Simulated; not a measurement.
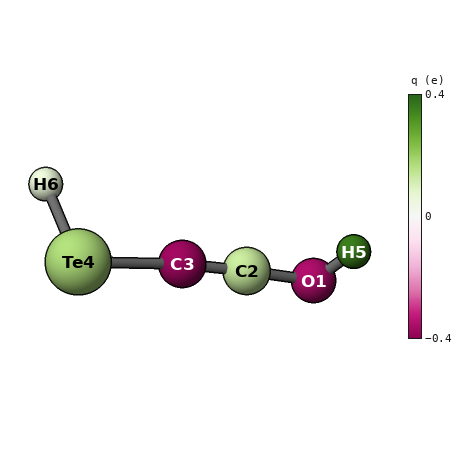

Atoms are coloured by their Mulliken charges. Computed geometry: PBE0-D4/def2-TZVP optimisation. No frequency run is at hand to confirm it as a minimum. Method: RKS PBE0-D4/def2-TZVP, core potentials on Te.

Which atom carries the highest charge (most positive or least negative)?

Answer. H5 (0.36 e).

And the lowest?

Answer. C3 (−0.37 e).

List the Mulliken charges.

| atom | value (e) |
| --- | --- |
| O1 | −0.35 |
| C2 | 0.14 |
| C3 | −0.37 |
| Te4 | 0.17 |
| H5 | 0.36 |
| H6 | 0.06 |

Mulliken values depend strongly on the basis set and can even reverse the polarity of a bond.

The PBE0-D4/def2-TZVP run behind this (6 atoms in its input) needed 21 s on 2 threads of Arm Neoverse V2. The host was shared, and the program was a development build.
